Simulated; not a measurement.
**PtSSe/PtSSe (1T bilayer): the gap up the ladder of methods**

Wanted: a ladder of band gaps for PtSSe/PtSSe (1T bilayer), from density functionals to G0W0.

Method: density functionals, hybrids and G0W0, plane waves, PAW.

**1. Set-up**

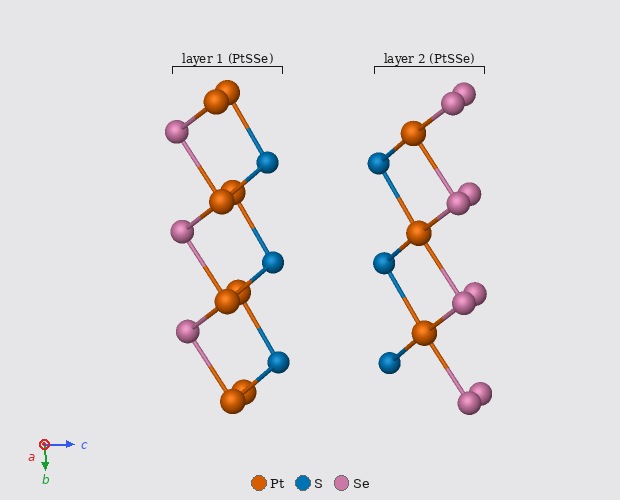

The starting structure, seen from the side, with the c axis across the page (platinum orange, sulfur blue, selenium pink). 1×3×1 cells are drawn. Bonds to atoms that aren't drawn are left out. Some periodic images of atoms are drawn too.

The cell holds 6 atoms: 2 Pt, 2 S and 2 Se. Its edges and angles: a = 3.588 Å, b = 3.588 Å, c = 40.000 Å, α = 90.0°, β = 90.0°, γ = 120.0°. Regions: layer 1 (PtSSe), 3 atoms (1 Pt, 1 S and 1 Se); layer 2 (PtSSe), 3 atoms (1 Pt, 1 S and 1 Se). Vacuum lies along c.

The structure was relaxed with PBEsol-D3(BJ). At the settings of the band run the largest force is still 0.08 eV/Å. The runs that relaxed it are not among those shown. Spin-orbit coupling is left out unless a step names it. The Coulomb interaction is cut off across the vacuum.

The logs state that the PAW files were generated under PBE.

**2. PBEsol on the 6×6×1 mesh**

Levels along a band path and on the mesh show where this functional puts the band edges.

This step: DFT, PBEsol, plane waves, PAW; PAW set soft_1.

Input file input.yaml:

```yaml
crystal:
  lattice:
    - [3.5881508399, 0.0, 0.0]
    - [-1.7940754199, 3.10742978, 0.0]
    - [0.0, 0.0, 40.0]
  atoms:
    - { symbol: Pt, position: [0.0, 0.0, 0.4286556576] }
    - { symbol: S, position: [0.3333333333, 0.6666666667, 0.4586162139] }
    - { symbol: Se, position: [0.6666666667, 0.3333333333, 0.3951504528] }
    - { symbol: Pt, position: [0.6666666667, 0.3333333333, 0.5713443424] }
    - { symbol: S, position: [0.3333333333, 0.6666666667, 0.5413837861] }
    - { symbol: Se, position: [0.0, 0.0, 0.6048495472] }
  periodic: [true, true, false]
kpoints:
  mp_grid: { grid: [6, 6, 1] }
  band_path:
    path:
      - [0, 0, 0]
      - [0.5, 0, 0]
      - [0.3333333333333, 0.3333333333333, 0]
      - [0, 0, 0]
    npoints: 10
hamiltonian:
  xc: pbesol
  pseudopotentials: { kind: paw, paw: { folder: soft_1 }, xc_functional: pbe }
scf:
  occupations: { method: fermi_dirac, width: 0.02 }
  n_extra_bands: 6
output:
  eigenvalues: true
  forces: true
  stress: true
  write_density: true
  write_potential: true
  elf: true
  volumetric_format: npy
```

Run with:

```console
$ dft run input.yaml --threads 8 --pin off --max-ram 17510MiB --backend cpu --events-out ev --progress --plain --runs-dir out
```

Numbers of over 12 decimals in the logs are rounded to 6 here.

What it wrote:

```text
scf.n_extra_bands = 6 over 40 filled bands (N_el = 80.0): the run solves 46 bands
Engine: dft, aarch64-unknown-linux-gnu
Pseudopotentials: kind: paw
Pseudopotential: Pt, paw, valence charge 18, recommended cutoff 420 eV (normal), soft_1/Pt.paw
Pseudopotential: S, paw, valence charge 6, recommended cutoff 420 eV (normal), soft_1/S.paw
Pseudopotential: Se, paw, valence charge 16, recommended cutoff 420 eV (normal), soft_1/Se.paw
Functional definition: PBEsol
  exchange = pbesol_x
  correlation = pbesol_c
Crystal: 6 atoms, lattice volume = 445.997 Å³
Basis set: ecut = 420 eV, 8575 PW (Γ), exchange–correlation on 48×48×540 points (8 copies of the dense FFT grid, shifted against one another)
Bands: 46, of which v1, the nominal top of the filled ones, is band 40 counted from 1 (39 counted from 0)
Symmetry: 12 space group operations
Space group: P-3m1 (ITA 164), of the structure as read, at distance tolerance 7.6e-5 Å
k-points: 7 of 36
Non-local potential: Pt, projectors of the file, l = 0: 3, l = 1: 2, l = 2: 2, l = 3: 1
Non-local potential: S, projectors of the file, l = 0: 2, l = 1: 2, l = 2: 1
Non-local potential: Se, projectors of the file, l = 0: 2, l = 1: 2, l = 2: 3, l = 3: 1
PAW form: soft (Blöchl's): semilocal exchange-correlation on the pseudo side does not see the compensation charge
PAW frozen core: Pt, regenerated for the run's functional, and the local potential with it (the file was generated under x = pbe(κ = 0.804, μ = 0.219515), c = pbe(β = 0.066725))
PAW frozen core: S, regenerated for the run's functional, and the local potential with it (the file was generated under x = pbe(κ = 0.804, μ = 0.219515), c = pbe(β = 0.066725))
PAW frozen core: Se, regenerated for the run's functional, and the local potential with it (the file was generated under x = pbe(κ = 0.804, μ = 0.219515), c = pbe(β = 0.066725))
PAW one-centre angular grid: Pt, 590 points (default); XC on 64 Gauss nodes
PAW one-centre angular grid: S, 110 points (default); XC on 64 Gauss nodes
PAW one-centre angular grid: Se, 590 points (default); XC on 64 Gauss nodes
Initial density: superposition of atomic densities (neutral atoms: chi_scale 0, normalization atom)
Initial wavefunctions: pseudopotential atomic-orbital guess
Functional: x = pbesol(κ = 0.804, μ = 0.123457), c = pbesol(β = 0.046)
SCF iter   1: F=—  HF=-37393.376650 eV  |F-HF|=—  |Δ(HF+E_count)|=         —  Δρ=4.64e-2  dr2=1.12e1  ethr=3.10e-3  ⟨swp⟩=16.7  Hψ=2083  notcnv=0
preconditioner: auto → Resta (q_TF=auto, 2.049 Å⁻¹)  ε∞=2.9  [insulator: Δε(μ)=1.510 eV  Ē_g=8.423 eV  σ=0.020 eV  W_gap=1.00  n_scr=56 (ndim 8)  ℏωp=11.7 eV  f_vac=0.699  D(μ)=0.00/eV (n_scr^D=0)  ε∞_Penn≈2.9  vacuum switching on, ρ_ref=5.1e-3 e/Å³]
SCF iter   2: F=—  HF=-37391.949841 eV  |F-HF|=—  |Δ(HF+E_count)|=    1.43e0  Δρ=2.27e-2  dr2=4.29e0  ethr=3.10e-3  ⟨swp⟩=4.7  Hψ=935  notcnv=0  defer=14
SCF iter   3: F=—  HF=-37391.191572 eV  |F-HF|=—  |Δ(HF+E_count)|=   7.58e-1  Δρ=1.00e-2  dr2=2.90e-1  ethr=3.10e-3  ⟨swp⟩=3.7  Hψ=640  notcnv=0  defer=13
SCF iter   4: F=—  HF=-37391.194533 eV  |F-HF|=—  |Δ(HF+E_count)|=   2.96e-3  Δρ=5.29e-3  dr2=3.84e-1  ethr=3.63e-4  ⟨swp⟩=3.9  Hψ=738  notcnv=0  defer=13
SCF iter   5: F=—  HF=-37391.159453 eV  |F-HF|=—  |Δ(HF+E_count)|=   3.51e-2  Δρ=1.09e-3  dr2=9.07e-3  ethr=3.63e-4  ⟨swp⟩=3.4  Hψ=432  notcnv=0  defer=13
SCF iter   6: F=—  HF=-37391.158581 eV  |F-HF|=—  |Δ(HF+E_count)|=   8.72e-4  Δρ=2.88e-4  dr2=5.90e-4  ethr=1.13e-5  ⟨swp⟩=4.0  Hψ=853  notcnv=0  defer=13
SCF iter   7: F=—  HF=-37391.158733 eV  |F-HF|=—  |Δ(HF+E_count)|=   1.52e-4  Δρ=1.09e-4  dr2=8.99e-5  ethr=7.38e-7  ⟨swp⟩=3.6  Hψ=756  notcnv=0  defer=13
SCF iter   8: F=—  HF=-37391.158819 eV  |F-HF|=—  |Δ(HF+E_count)|=   8.57e-5  Δρ=4.40e-5  dr2=1.02e-5  ethr=1.12e-7  ⟨swp⟩=3.0  Hψ=636  notcnv=0  defer=13
SCF iter   9: F=—  HF=-37391.158822 eV  |F-HF|=—  |Δ(HF+E_count)|=   3.64e-6  Δρ=1.84e-5  dr2=1.81e-6  ethr=1.27e-8  ⟨swp⟩=3.0  Hψ=752  notcnv=0  defer=13
SCF iter  10: F=—  HF=-37391.158822 eV  |F-HF|=—  |Δ(HF+E_count)|=   3.98e-7  Δρ=4.08e-6  dr2=1.07e-7  ethr=2.27e-9  ⟨swp⟩=3.0  Hψ=688  notcnv=0  defer=13
SCF iter  11: F=-37391.158822 eV  HF=-37391.158822 eV  |F-HF|=3.81e-9  |Δ(HF+E_count)|=   8.68e-8  Δρ=1.01e-6  dr2=1.43e-8  ethr=1.25e-10  ⟨swp⟩=28.3  Hψ=3470  notcnv=0
SCF 1 converged in 11 iterations: F = -37391.158822 eV  dr2 = 1.43e-8
[...]
NSCF: frozen V_eff on 31 k-points
WARN: The output density's exchange-correlation potential varies sharply where the density is thin. Do not read a vacuum level from v_tot or v_xc, or from such a field of the output density. On a cell that repeats whose density bears no net charge and no dipole along the vacuum's axis use v_es (v_loc + v_h of the components); under efield.dipole_correction with no amplitude use v_es + v_field, which holds any externa [...]
SCF converged after 11 iterations
Free energy (F): -37391.158822 eV
Harris-Foulkes:  -37391.158822 eV  (|F-HF|=3.81e-9)
Internal energy: -37391.158822 eV  (E = F + TS)
E sigma→0 (E₀):  -37391.158822 eV
Fermi energy:    -4.567478 eV
--- Per-component energies (eV) ---
  E_band       = -2642.597503
  E_kinetic    = 1625.230621
  E_local      = -331676.036294  (includes V_loc(G=0)·N_el)
  E_nonlocal   = -222.200574
  E_hartree    = 164778.359692
  E_xc         = -806.953977
  E_vxc        = -887.296312  (∫ρ·V_xc dr)
  E_paw        = -24049.084234  (= ΣΔE_a)
  E_vpaw       = -1039.020766  (= ΣTr[D̂ρ^β])
  E_aug_tail   = 0.001492  (compensation charges beyond the density's cutoff)
  E_ewald      = 152956.809587
  E_core_change = 2.714865  (= ΣΔE_core)
  E_smearing   = -0.000000  (= −TS)
  E_closure    = -0.000000  (closes the sum)
  Σ components = -37391.158822   (vs F -37391.158822, Δ=0.00e0)
--- Forces (eV/Å), atoms counted from 1 ---
  atom   1  Pt     0.00000000     0.00000000    -0.07680230
  atom   2  S      0.00000000    -0.00000000    -0.04301278
  atom   3  Se    -0.00000000     0.00000000    -0.05876285
  atom   4  Pt     0.00000000    -0.00000000     0.07680230
  atom   5  S     -0.00000000     0.00000000     0.04301278
  atom   6  Se     0.00000000    -0.00000000     0.05876285
  max |Σ_I F_I| component: 2.08e-17 eV/Å
--- 2D stress c σ (N/m, compression-positive) ---
        2.415011      -0.000000       0.000000
       -0.000000       2.415011       0.000000
        0.000000       0.000000       0.000000
  P = ½ c Tr σ = 2.4150 N/m
--- Band table (eV; the first three rows and the last of 7) ---
  k-point 0: bands = [... 36 lower, -5.8009, -5.7194, -5.7194, -5.5889, -2.4891, -2.4891, -2.3726, -2.3726, ... 2 higher]
  k-point 1: bands = [... 36 lower, -5.9251, -5.8030, -5.7280, -5.0745, -3.8903, -3.6824, -2.8566, -2.7404, ... 2 higher]
  k-point 2: bands = [... 36 lower, -6.5453, -6.4865, -6.4388, -5.8944, -3.8210, -3.4045, -2.9204, -2.7882, ... 2 higher]
  k-point 6: bands = [... 36 lower, -6.6779, -6.6779, -6.6503, -6.1309, -4.0824, -3.7738, -3.4373, -3.4373, ... 2 higher]
```

It took 4.7 s on 8 threads of Arm Neoverse V1, shared host; peak memory 1.2 GiB.

This step gave:

* filled bands: 40
* gap: 0.7919 eV
* valence top at: k = (0.100, 0.100, 0.000)
* conduction bottom at: k = (0.250, 0.000, 0.000)
* least direct gap: 1.012 eV
* cell height: 40 Å
* thickness between outer atoms: 8.388 Å
* ionisation potential (top face): 5.037 eV
* electron affinity (top face): 4.245 eV

Over mesh and path the gap is 0.792 eV, from k = (0.100, 0.100, 0.000) to k = (0.250, 0.000, 0.000). The least direct gap found is 1.012 eV, at k = (0.200, 0.000, 0.000). On the 6×6×1 mesh alone the same run gives 0.992 eV, so that mesh misses an edge of PBEsol: 0.992 − 0.792 = +0.200 eV. The program's warnings for this run: xc potential rough in thin density.

**3. PBEsol+SOC on the 6×6×1 mesh**

This run has two-component orbitals with spin-orbit coupling.

This step: DFT, PBEsol with spin-orbit coupling, plane waves, PAW; PAW set soft_1.

Edit input.yaml of step 2 so:

```diff
@@ -17,13 +17,18 @@
     path:
-      - [0, 0, 0]
-      - [0.5, 0, 0]
-      - [0.3333333333333, 0.3333333333333, 0]
-      - [0, 0, 0]
-    npoints: 10
+      - [0.0, 0.0, 0.0]
+      - [0.5, 0.0, 0.0]
+      - [0.3333333333, 0.3333333333, 0.0]
+      - [0.1, 0.1, 0.0]
+      - [0.25, 0.0, 0.0]
+      - [0.2, 0.0, 0.0]
+    npoints: 1
 hamiltonian:
   xc: pbesol
-  pseudopotentials: { kind: paw, paw: { folder: soft_1 }, xc_functional: pbe }
+  pseudopotentials: { kind: paw_fr, paw: { folder: soft_1 }, xc_functional: pbe }
 scf:
   occupations: { method: fermi_dirac, width: 0.02 }
-  n_extra_bands: 6
+  n_extra_bands: 12
+magnetization:
+  noncollinear: true
+  spin_orbit: true
 output:
@@ -32,5 +37 @@
   stress: true
-  write_density: true
-  write_potential: true
-  elf: true
-  volumetric_format: npy
```

What it wrote:

```text
[...]
non-collinear run that drives no moment, with spin-orbit: no starting moment large enough to seed its density (crystal.atoms[].spin), no starting occupations that ask for one, no magnetisation constraint and no magnetic field, so the semilocal B_xc is pinned to zero
Crystal: 6 atoms, lattice volume = 445.997 Å³
Basis set: ecut = 420 eV, 8575 PW (Γ), exchange–correlation on 48×48×540 points (8 copies of the dense FFT grid, shifted against one another)
Bands: 92, of which v1, the nominal top of the filled ones, is band 80 counted from 1 (79 counted from 0)
Symmetry: 12 space group operations + 12 with time reversal
[...]
k-points: 7 of 36
Projection manifold: j_resolved (fully-relativistic pseudo-atomic orbitals)
[...]
atom   2  S      0.00000000     0.00000000    -0.02924966
  atom   3  Se    -0.00000000     0.00000000    -0.08000041
  atom   4  Pt    -0.00000000    -0.00000000     0.07275564
  atom   5  S     -0.00000000    -0.00000000     0.02924966
  atom   6  Se     0.00000000    -0.00000000     0.08000041
  max |Σ_I F_I| component: 1.39e-17 eV/Å
--- 2D stress c σ (N/m, compression-positive) ---
        2.441437      -0.000000       0.000000
       -0.000000       2.441437       0.000000
        0.000000       0.000000       0.000000
  P = ½ c Tr σ = 2.4414 N/m
--- Band table (eV; the first three rows and the last of 7) ---
  k-point 0: bands = [... 76 lower, -5.5734, -5.5734, -5.5724, -5.5724, -2.5532, -2.5532, -2.4461, -2.4461, ... 8 higher]
  k-point 1: bands = [... 76 lower, -5.6547, -5.6547, -5.0635, -5.0635, -3.8769, -3.8769, -3.6759, -3.6759, ... 8 higher]
  k-point 2: bands = [... 76 lower, -6.2508, -6.2508, -5.8278, -5.8278, -3.7957, -3.7957, -3.3937, -3.3937, ... 8 higher]
  k-point 6: bands = [... 76 lower, -6.5845, -6.5845, -6.0993, -6.0993, -4.0563, -4.0563, -3.7695, -3.7695, ... 8 higher]
[key lines of the parts left out:]
SCF converged after 11 iterations
Magnetization: |M| = 0.0000 μB,  M = (+0.0000, +0.0000, +0.0000) μB
Free energy (F): -37459.491451 eV
Fermi energy:    -4.548926 eV
```

The job ended after 24 s (8 threads; peak memory 3.3 GiB).

Numbers from this step:

```
gap                             : 0.8165 eV
valence top at                  : k = (0.100, 0.100, 0.000)
conduction bottom at            : k = (0.250, 0.000, 0.000)
least direct gap                : 1.012 eV
cell height                     : 40 Å
thickness between outer atoms   : 8.388 Å
ionisation potential (top face) : 5.033 eV
electron affinity (top face)    : 4.216 eV
```

Over mesh and listed points the gap is 0.817 eV, from k = (0.100, 0.100, 0.000) to k = (0.250, 0.000, 0.000). The least direct gap found is 1.012 eV, at k = (0.200, 0.000, 0.000). On the 6×6×1 mesh alone the same run gives 1.007 eV, so that mesh misses an edge of PBEsol+SOC: 1.007 − 0.817 = +0.190 eV. PBEsol+SOC against PBEsol: 0.817 − 0.792 = +0.025 eV, with the same mesh, set of files (read in its fully relativistic form for the spin-orbit run) and cutoff, and both edges at the same k points. The spin-orbit run sees mesh and listed points alone, so its gap is an upper bound: the coupling can move an edge off these points, and the change over the zone, its sign included where it is small, is not known.

**4. HSE06 on the 6×6×1 mesh**

HSE06 mixes in a quarter of exact exchange at short range.

This step: DFT, HSE06, plane waves, PAW; PAW set soft_1.

Edit input.yaml of step 3 so:

```diff
@@ -25,13 +25,8 @@
 hamiltonian:
-  xc: pbesol
-  pseudopotentials: { kind: paw_fr, paw: { folder: soft_1 }, xc_functional: pbe }
+  xc: hse06
+  pseudopotentials: { kind: paw, paw: { folder: soft_1 } }
 scf:
-  occupations: { method: fermi_dirac, width: 0.02 }
-  n_extra_bands: 12
-magnetization:
-  noncollinear: true
-  spin_orbit: true
+  occupations: { method: fixed }
+  n_extra_bands: 6
 output:
   eigenvalues: true
-  forces: true
-  stress: true
```

What it wrote:

```text
[...]
davidson cushion auto → on  (no smearing: the cushion is to keep the highest requested band from converging to the state above it; pin scf.eigensolver.cushion to override)
Crystal: 6 atoms, lattice volume = 445.997 Å³
Basis set: ecut = 420 eV, 8575 PW (Γ)
Bands: 46, of which v1, the nominal top of the filled ones, is band 40 counted from 1 (39 counted from 0)
Symmetry: 12 space group operations
[...]
k-points: 7 of 36
[...]
k-point 0: bands = [... 36 lower, -6.2418, -6.1552, -6.1552, -6.0630, -2.1902, -2.1902, -2.0653, -2.0653, ... 2 higher]
  k-point 1: bands = [... 36 lower, -6.5852, -6.3409, -6.2598, -5.5844, -3.6654, -3.4383, -2.5475, -2.4222, ... 2 higher]
  k-point 2: bands = [... 36 lower, -7.2389, -7.1725, -7.1192, -6.4944, -3.5616, -3.1553, -2.5996, -2.4554, ... 2 higher]
  k-point 6: bands = [... 36 lower, -7.6144, -7.5900, -7.5900, -6.9770, -3.8128, -3.5073, -3.1057, -3.1057, ... 2 higher]
  the weakly bound empty levels are not read free of the cell's end (exact_exchange)
[key lines of the parts left out:]
Free energy (F): -37802.156512 eV
Fermi energy:    -5.584447 eV
```

Wall time 1.7 min (8 threads); peak memory 7.7 GiB.

This step gave:

- gap: 1.544 eV
- valence top at: k = (0.100, 0.100, 0.000)
- conduction bottom at: k = (0.250, 0.000, 0.000)
- least direct gap: 1.746 eV
- ionisation potential (top face): 5.552 eV
- electron affinity (top face): 4.008 eV
- exact-exchange fraction: 0.25

Over mesh and listed points the gap is 1.544 eV, from k = (0.100, 0.100, 0.000) to k = (0.250, 0.000, 0.000). The least direct gap found is 1.746 eV, at k = (0.200, 0.000, 0.000). On the 6×6×1 mesh alone the same run gives 1.772 eV, so that mesh misses an edge of HSE06: 1.772 − 1.544 = +0.228 eV. HSE06 against PBEsol: 1.544 − 0.792 = +0.752 eV, with the same mesh, files and cutoff, and both edges at the same k points.

[end of part 1 of 2]

[Paths, hosts, dates, memory and timing lines, banners, echoed tables and standing remarks are left out of the program output.]

[Logs are printed without paths, hosts, clocks, repeated set-up lines and the standing remarks that a program may print on its own settings, such as how far it seeks lower states.]

[Runs of the session that timed out or met a known fault of the program may be left out.]

[Cells called generated may have been cut or substituted from an entry of the Crystallography Open Database or the Materials Project.]

[Hosts, paths, dates, database ids (printed as entryN), source tags and the programs' standing remarks are cut or masked in the printed files.]
